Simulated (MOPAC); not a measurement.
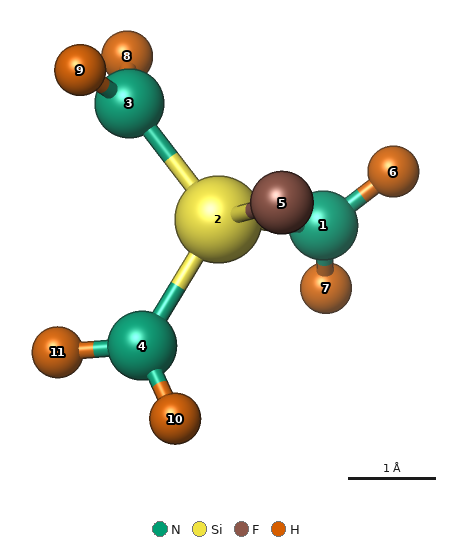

The structure as given in the input (ball-and-stick view, seen at a tilt; atoms are numbered from 1 in the order of the input).

**SiN$_{3}$H$_{6}$F: frequency calculation (part 1 of 3)**

- system: SiN$_{3}$H$_{6}$F, SMILES N[Si](N)(N)F
- method: PM6-D3H4, closed shell, dispersion D3H4 (MOPAC 23.2.5)

The geometry was optimised with PM6-D3H4.

## Input (calc.mop)
```
PM6-D3H4 FORCE THERMO(200,600,200) AUX(PRECISION=9) THREADS=1
FH6N3Si frequencies

N     -1.499111 1    -0.625817 1    -0.040019 1
Si    -0.078868 1     0.309915 1    -0.004557 1
N      0.779200 1     0.086903 1     1.447315 1
N      0.901569 1     0.007588 1    -1.361502 1
F     -0.517303 1     1.841457 1    -0.066915 1
H     -2.331306 1    -0.371889 1     0.491641 1
H     -1.625815 1    -1.419933 1    -0.661936 1
H      0.587942 1    -0.673352 1     2.094528 1
H      1.460293 1     0.765718 1     1.786458 1
H      0.679821 1     0.376508 1    -2.285853 1
H      1.799890 1    -0.464776 1    -1.303763 1
```

Run on 1 thread of Intel Xeon (Emerald Rapids), 16 GiB of memory available, shared host.

Launch command:
```bash
mopac calc.mop
```

## What the program printed
```
MOPAC v23.2.5
PM6-D3H4 CALCULATION RESULTS

 *  PM6-D3H4   - CORRECT DISPERSION AND HYDROGEN BOND TERMS USING THE D3H4 METHOD
 *  FORCE      - FORCE CALCULATION SPECIFIED
 *  THREADS=1  - MULTI-THREADING NOT USED
 *  AUX        - OUTPUT AUXILIARY INFORMATION
 *  THERMO     - THERMODYNAMIC QUANTITIES TO BE CALCULATED
PM6-D3H4 FORCE THERMO(200,600,200) AUX(PRECISION=9) THREADS=1
 FH6N3Si frequencies

   ATOM   CHEMICAL          X               Y               Z
  NUMBER   SYMBOL      (ANGSTROMS)     (ANGSTROMS)     (ANGSTROMS)

     1       N         -1.49911100  *  -0.62581700  *  -0.04001900  *
     2      Si         -0.07886800  *   0.30991500  *  -0.00455700  *
     3       N          0.77920000  *   0.08690300  *   1.44731500  *
     4       N          0.90156900  *   0.00758800  *  -1.36150200  *
     5       F         -0.51730300  *   1.84145700  *  -0.06691500  *
     6       H         -2.33130600  *  -0.37188900  *   0.49164100  *
     7       H         -1.62581500  *  -1.41993300  *  -0.66193600  *
     8       H          0.58794200  *  -0.67335200  *   2.09452800  *
     9       H          1.46029300  *   0.76571800  *   1.78645800  *
    10       H          0.67982100  *   0.37650800  *  -2.28585300  *
    11       H          1.79989000  *  -0.46477600  *  -1.30376300  *

          CARTESIAN COORDINATES

    NO.       ATOM           X           Y           Z

     1         N         -1.4991     -0.6258     -0.0400
     2        Si         -0.0789      0.3099     -0.0046
     3         N          0.7792      0.0869      1.4473
     4         N          0.9016      0.0076     -1.3615
     5         F         -0.5173      1.8415     -0.0669
     6         H         -2.3313     -0.3719      0.4916
     7         H         -1.6258     -1.4199     -0.6619
     8         H          0.5879     -0.6734      2.0945
     9         H          1.4603      0.7657      1.7865
    10         H          0.6798      0.3765     -2.2859
    11         H          1.7999     -0.4648     -1.3038

           Empirical Formula: H6 N3 Si F  =    11 atoms

      MOLECULAR POINT GROUP   :   C3

      RHF CALCULATION, NO. OF DOUBLY OCCUPIED LEVELS = 16

          HEAT OF FORMATION =    -138.758675 KCALS/MOLE

          CARTESIAN COORDINATE DERIVATIVES

   NUMBER  ATOM         X            Y            Z

     1       N     -0.000209     0.001408    -0.000663
     2      Si     -0.001150     0.000004     0.000064
     3       N     -0.000799    -0.000505    -0.001710
     4       N      0.000183    -0.000312    -0.000539
     5       F      0.001387     0.000400     0.000420
     6       H      0.001219    -0.000106    -0.000232
     7       H      0.002107     0.000054     0.002384
     8       H     -0.002227    -0.000893    -0.000867
     9       H      0.000919     0.000345     0.001900
    10       H     -0.002121     0.000265     0.000396
    11       H      0.000694    -0.000661    -0.001153

 DIPOLE           X         Y         Z       TOTAL
 POINT-CHG.    -0.881     1.294     2.508     2.956
 HYBRID         0.119    -0.175    -0.339     0.399
 SUM           -0.762     1.120     2.169     2.557

          GRADIENT NORM =   0.00633

          MOLECULAR WEIGHT =   95.15

          ROTATIONAL CONSTANTS IN CM(-1)

          A =    0.12583140   B =    0.12582952   C =    0.11917966

           PRINCIPAL MOMENTS OF INERTIA IN UNITS OF 10**(-40)*GRAM-CM**2

          A =      222.4624   B =      222.4657   C =      234.8786

          ORIENTATION OF MOLECULE IN FORCE CALCULATION

    NO.       ATOM         X         Y         Z

     1          N      -1.7173    0.0237    0.0460
     2         Si      -0.0162    0.0237    0.0460
     3          N       0.6078    1.6063    0.0460
     4          N       0.6078   -0.8929    1.3361
     5          F       0.4589   -0.6743   -1.3063
     6          H      -2.2613    0.2390   -0.7891
     7          H      -2.2729   -0.2846    0.8396
     8          H       0.0434    2.4260    0.2534
     9          H       1.5569    1.8169   -0.2616
    10          H       0.6063   -1.9126    1.3296
    11          H       1.0992   -0.4801    2.1245

    FIRST DERIVATIVES WILL BE USED IN THE CALCULATION OF SECOND DERIVATIVES

          ESTIMATED TIME TO COMPLETE CALCULATION =        0.52 SECONDS

    FOR POINT-GROUP C3   THERE ARE   3 UNIQUE SYMMETRY FUNCTIONS.

 STEP:   1 TIME =     0.00 SECS, INTEGRAL =      0.00 TIME LEFT: 172800.00
 STEP:   2 TIME =     0.01 SECS, INTEGRAL =      0.01 TIME LEFT: 172799.99
 STEP:   3 TIME =     0.01 SECS, INTEGRAL =      0.02 TIME LEFT: 172799.98
 STEP:   4 TIME =     0.00 SECS, INTEGRAL =      0.02 TIME LEFT: 172799.98
 STEP:   5 TIME =     0.01 SECS, INTEGRAL =      0.02 TIME LEFT: 172799.98
 STEP:   6 TIME =     0.00 SECS, INTEGRAL =      0.02 TIME LEFT: 172799.98
 STEP:   7                       INTEGRAL =      0.02 TIME LEFT: 172799.98
 STEP:   8                       INTEGRAL =      0.02 TIME LEFT: 172799.98
 STEP:   9                       INTEGRAL =      0.02 TIME LEFT: 172799.98
 STEP:  10                       INTEGRAL =      0.02 TIME LEFT: 172799.98
 STEP:  11                       INTEGRAL =      0.02 TIME LEFT: 172799.98
 STEP:  12                       INTEGRAL =      0.02 TIME LEFT: 172799.98
 STEP:  13 TIME =     0.00 SECS, INTEGRAL =      0.02 TIME LEFT: 172799.98
 STEP:  14 TIME =     0.01 SECS, INTEGRAL =      0.03 TIME LEFT: 172799.97
 STEP:  15 TIME =     0.00 SECS, INTEGRAL =      0.03 TIME LEFT: 172799.97
 STEP:  16 TIME =     0.01 SECS, INTEGRAL =      0.04 TIME LEFT: 172799.96
 STEP:  17 TIME =     0.01 SECS, INTEGRAL =      0.05 TIME LEFT: 172799.95
 STEP:  18 TIME =     0.00 SECS, INTEGRAL =      0.05 TIME LEFT: 172799.95
 STEP:  19 TIME =     0.01 SECS, INTEGRAL =      0.05 TIME LEFT: 172799.95
 STEP:  20 TIME =     0.00 SECS, INTEGRAL =      0.05 TIME LEFT: 172799.95
 STEP:  21 TIME =     0.01 SECS, INTEGRAL =      0.06 TIME LEFT: 172799.94
 STEP:  22                       INTEGRAL =      0.06 TIME LEFT: 172799.94
 STEP:  23                       INTEGRAL =      0.06 TIME LEFT: 172799.94
 STEP:  24                       INTEGRAL =      0.06 TIME LEFT: 172799.94
 STEP:  25                       INTEGRAL =      0.06 TIME LEFT: 172799.94
 STEP:  26                       INTEGRAL =      0.06 TIME LEFT: 172799.94
 STEP:  27                       INTEGRAL =      0.06 TIME LEFT: 172799.94
 STEP:  28                       INTEGRAL =      0.06 TIME LEFT: 172799.94
 STEP:  29                       INTEGRAL =      0.06 TIME LEFT: 172799.94
 STEP:  30                       INTEGRAL =      0.06 TIME LEFT: 172799.94
 STEP:  31                       INTEGRAL =      0.06 TIME LEFT: 172799.94
 STEP:  32                       INTEGRAL =      0.06 TIME LEFT: 172799.94
 STEP:  33                       INTEGRAL =      0.06 TIME LEFT: 172799.94

(To convert to Hartree/Bohr^2, multiply by (10^(-21) x N x a0^2)/(4.184 x 627.51) =  0.0642)

           FORCE MATRIX IN MILLIDYNES/ANGSTROM

                  N  1      Si  2       N  3       N  4       F  5       H  6
 ------------------------------------------------------------------------------
     N    1  10.283188
    Si    2   4.393650  13.658637
     N    3   0.317760   4.393517  10.283188
     N    4   0.317844   4.393483   0.317760  10.283188
     F    5   0.334906   3.524417   0.334983   0.334981   3.838142
     H    6   3.854997   0.527679   0.038386   0.031339   0.053807   4.528109
     H    7   3.896721   0.521913   0.028378   0.079502   0.036803   0.760044
     H    8   0.079708   0.521786   3.896968   0.028505   0.036980   0.021513
     H    9   0.031583   0.527626   3.855343   0.038490   0.053480   0.007241
     H   10   0.038490   0.527620   0.031583   3.855343   0.053519   0.007155
     H   11   0.028505   0.521718   0.079708   3.896968   0.036956   0.009222

                  H  7       H  8       H  9       H 10       H 11
 ------------------------------------------------------------------
     H    7   4.556143
     H    8   0.016509   4.556143
     H    9   0.009076   0.760044   4.528109
     H   10   0.021534   0.009076   0.007241   4.528109
     H   11   0.016452   0.016509   0.021513   0.760044   4.556143

          HEAT OF FORMATION =    -138.758675 KCALS/MOLE

          ZERO POINT ENERGY      44.753 KCAL/MOL

           NORMAL COORDINATE ANALYSIS (Total motion = 1 Angstrom)

   Root No.       1         2         3         4         5         6         7         8

                 1 E       1 E       2 E       2 E       1 A       3 E       3 E       2 A

                 178.8     178.8     260.4     260.4     293.4     317.8     317.8     361.2

           1   -0.0023   -0.0009   -0.0000   -0.0017   -0.0158   -0.0270    0.0546    0.0029
           2   -0.0049    0.0377    0.0510    0.0070   -0.0291   -0.0436   -0.0345   -0.0006
           3   -0.0234    0.0024   -0.0118    0.0516   -0.0442    0.0276   -0.0062    0.0090
           4   -0.0035   -0.0004    0.0010   -0.0019   -0.0151   -0.0239    0.0504    0.0008
           5   -0.0001   -0.0031    0.0019    0.0006    0.0222    0.0440    0.0293   -0.0011
           6   -0.0012    0.0015   -0.0006   -0.0010    0.0429   -0.0311    0.0026   -0.0022
           7    0.0093   -0.0224   -0.0482   -0.0142    0.0237    0.0469   -0.0126   -0.0082
           8   -0.0040    0.0063    0.0206    0.0047    0.0077    0.0184    0.0591    0.0001
           9    0.0382   -0.0017    0.0135   -0.0480   -0.0494    0.0375   -0.0009    0.0047
          10    0.0291    0.0219    0.0289   -0.0382    0.0329   -0.0147   -0.0492   -0.0005
          11    0.0156   -0.0125   -0.0241   -0.0375   -0.0384    0.0192   -0.0306    0.0090
          12   -0.0056   -0.0176   -0.0331   -0.0093   -0.0223   -0.0601    0.0076    0.0028
          13   -0.0249    0.0029    0.0178    0.0491   -0.0164    0.0260   -0.0594    0.0039
          14   -0.0064   -0.0215   -0.0431    0.0236    0.0241   -0.0522   -0.0324   -0.0057
          15   -0.0054    0.0121    0.0285    0.0051    0.0467    0.0361   -0.0041   -0.0111
          16   -0.0003    0.0139    0.0188   -0.0541    0.0452   -0.1028    0.0485   -0.0010
          17   -0.1782    0.1385   -0.0203   -0.1056    0.0018   -0.0573   -0.0717    0.1618
          18   -0.0694    0.0178   -0.0431    0.0593   -0.0788    0.0769   -0.0114    0.0532
          19   -0.0069   -0.0126   -0.0207    0.0474   -0.0733    0.0515    0.0693    0.0053
          20    0.1806   -0.0976    0.1519    0.1233   -0.0802   -0.1230   -0.0613   -0.1416
          21    0.0460   -0.0589    0.0124    0.1336   -0.1063    0.0552   -0.0065   -0.0439
          22   -0.0355   -0.0516   -0.0852   -0.0432    0.0643    0.1103   -0.0821   -0.0449
          23    0.0227    0.0076   -0.0216    0.0232    0.0534    0.0495    0.0222    0.0120
          24   -0.1909   -0.0858    0.0885   -0.2024   -0.1270    0.0812   -0.0317   -0.1408
          25    0.0728    0.0075   -0.0785    0.0282    0.0441    0.0675   -0.0202    0.0472
          26   -0.0426    0.0042    0.0913   -0.0226   -0.0659   -0.0362    0.1287   -0.0175
          27    0.2054    0.0905   -0.0241    0.0619   -0.0442    0.0580    0.0307    0.1627
          28    0.0395    0.2030   -0.1082   -0.0487   -0.0182   -0.0027   -0.1024   -0.1501
          29    0.0162   -0.0118   -0.0257   -0.0387   -0.0402    0.0183   -0.0327    0.0085
          30    0.0089   -0.0970   -0.0152   -0.0611   -0.0793   -0.1095   -0.0579    0.0800
          31   -0.0045   -0.1835    0.1812   -0.0498    0.1015   -0.0201   -0.0976    0.1297
          32    0.0334    0.0133   -0.0770   -0.0830   -0.1091   -0.0100   -0.1072   -0.0028
          33    0.0062    0.0973   -0.1019    0.0200   -0.0300   -0.0435    0.0749   -0.0718

   Root No.       9        10        11        12        13        14        15        16

                 3 A       4 E       4 E       4 A       5 E       5 E       5 A       6 A

                 517.3     543.1     543.1     658.1     724.9     724.9     746.8     908.5

           1    0.0053   -0.0022    0.0095    0.0092    0.0214    0.0142    0.0627    0.0655
           2   -0.0278    0.0266   -0.0270    0.0007   -0.0031    0.0187    0.0020    0.0030
           3   -0.0042    0.0081   -0.0139   -0.0237    0.0133   -0.0390    0.0228   -0.0209
           4   -0.0013    0.0026    0.0005    0.0077   -0.0019   -0.0003    0.0070   -0.0258
           5    0.0019   -0.0001    0.0025   -0.0112   -0.0005    0.0018   -0.0103    0.0380
           6    0.0037    0.0010   -0.0011   -0.0218   -0.0004   -0.0010   -0.0200    0.0735
           7   -0.0137   -0.0110   -0.0041    0.0149   -0.0193   -0.0346   -0.0392   -0.0066
           8   -0.0003   -0.0056    0.0047   -0.0158    0.0320    0.0008   -0.0519   -0.0678
           9   -0.0251   -0.0391   -0.0080   -0.0132    0.0036    0.0082    0.0148   -0.0096
          10    0.0239   -0.0067   -0.0317   -0.0040   -0.0166    0.0157   -0.0248   -0.0268
          11    0.0053    0.0005   -0.0000   -0.0145   -0.0353   -0.0064    0.0519    0.0176
          12   -0.0148    0.0129    0.0241   -0.0205   -0.0187    0.0223   -0.0338   -0.0608
          13   -0.0006   -0.0034   -0.0037   -0.0211    0.0002   -0.0043   -0.0162    0.0153
          14    0.0008    0.0029   -0.0037    0.0310   -0.0039   -0.0008    0.0238   -0.0225
          15    0.0016   -0.0027    0.0006    0.0601    0.0021   -0.0011    0.0460   -0.0436
          16    0.0165    0.0185   -0.0110   -0.1123    0.0863   -0.1792    0.1656   -0.0242
          17    0.1376   -0.1840    0.1693    0.0195   -0.0083   -0.0209   -0.0082   -0.0265
          18    0.0303   -0.0622    0.0531    0.0709   -0.0371    0.0933   -0.0589    0.0352
          19   -0.0304    0.0057    0.0060    0.1268   -0.0409    0.2111   -0.0337    0.1596
          20    0.1535   -0.1261    0.1497   -0.0191    0.0208   -0.0557   -0.0065   -0.0119
          21    0.0369   -0.0447    0.0520    0.0596   -0.0255    0.0868   -0.0548    0.0519
          22    0.0659    0.0516    0.0119   -0.1020    0.1236    0.1270    0.0504   -0.1043
          23    0.0067   -0.0228    0.0039   -0.0961    0.1210    0.1025    0.0164   -0.1305
          24    0.1465    0.1953    0.0360    0.0189   -0.0052   -0.0005   -0.0371    0.0204
          25    0.0451    0.0767    0.0237   -0.0021    0.0178    0.0011   -0.0205   -0.0321
          26   -0.0355   -0.0102    0.0021    0.1216   -0.1233   -0.1791   -0.1699    0.0386
          27    0.1297    0.2383    0.0776    0.0570   -0.0171   -0.0435   -0.0408   -0.0012
          28   -0.1341    0.0500    0.2199    0.0231    0.0839   -0.0213   -0.0531    0.0335
          29    0.0043   -0.0004   -0.0021   -0.0068   -0.0226   -0.0080    0.0430    0.0213
          30    0.0461   -0.0247   -0.1363    0.1321    0.1998   -0.0124   -0.1622    0.0308
          31   -0.1316    0.0642    0.1711   -0.0287   -0.0195    0.0166    0.0184   -0.0475
          32   -0.0189   -0.0086   -0.0127    0.1210    0.1894   -0.0562   -0.0615    0.1309
          33    0.0903   -0.0266   -0.0943   -0.0673   -0.1181    0.0433   -0.0081   -0.0945

   Root No.      17        18        19        20        21        22        23        24

                 6 E       6 E       7 E       7 E       7 A       8 A       8 E       8 E

                1014.0    1014.0    1604.2    1604.2    1613.3    2762.7    2763.2    2763.2
```

Run time: the MOPAC run behind this (11 atoms in its input) needed 0.12 s of wall time on one thread of Intel Xeon Platinum 8559C (Emerald Rapids). The machine was shared, so the time is rough.
